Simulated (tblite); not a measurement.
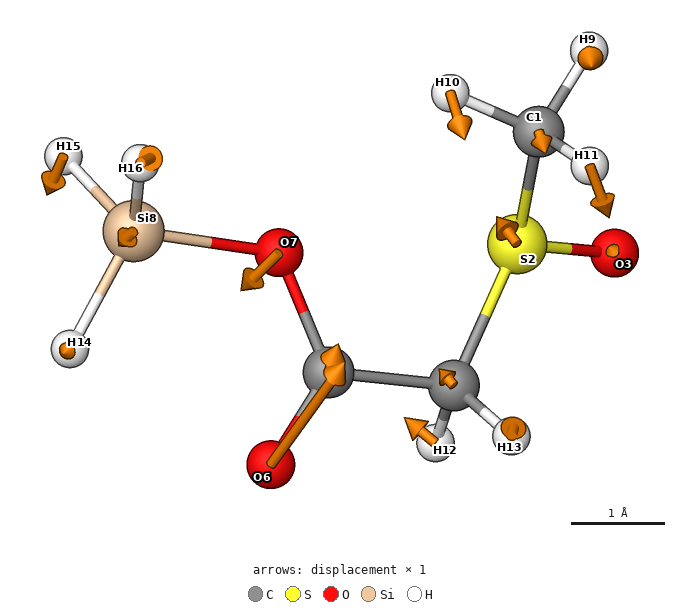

A relaxation of C$_{3}$H$_{8}$O$_{3}$SSi. The starting structure is drawn; orange arrows show the displacements, at their true length. The two geometries are superimposed by the best rigid fit.

Style: ball-and-stick. Shown at a tilt.

Computed with tblite 0.8.0, GFN2-xTB geometry optimisation, gas phase. 

Question: Atoms of which element are displaced furthest, and by how much?

Answer: Oxygen: up to 1.70 Å, against 0.68 Å for hydrogen.

Question: What did the optimiser do to the structure, and how much energy did it gain?

Answer: After 169 geometry steps the energy has fallen by 49.4 kcal/mol. An O atom moves most after the best rigid fit: 1.70 Å. By element the largest moves are O 1.70 Å, H 0.68 Å, S 0.45 Å, C 0.43 Å, Si 0.33 Å. Some distances before and after: C–S 1.762 → 1.886 Å, C–S 1.761 → 1.843 Å, O–Si 1.747 → 1.667 Å, C–O 1.406 → 1.327 Å. Among the angles between lasting bonds that change: C–S–C 115.7° → 95.3°, C–S–O 117.1° → 105.7°, O–S–C 115.6° → 104.6°. Among other motions, groups turn about C–C by about 65°, O–Si by about 55°.

The GFN2-xTB geometry optimisation behind this (16 atoms in its input) needed 2.1 s on one thread of Intel Xeon Platinum 8259CL, with a peak memory of 0.18 GiB. The host was shared with other jobs, which can slow a run.
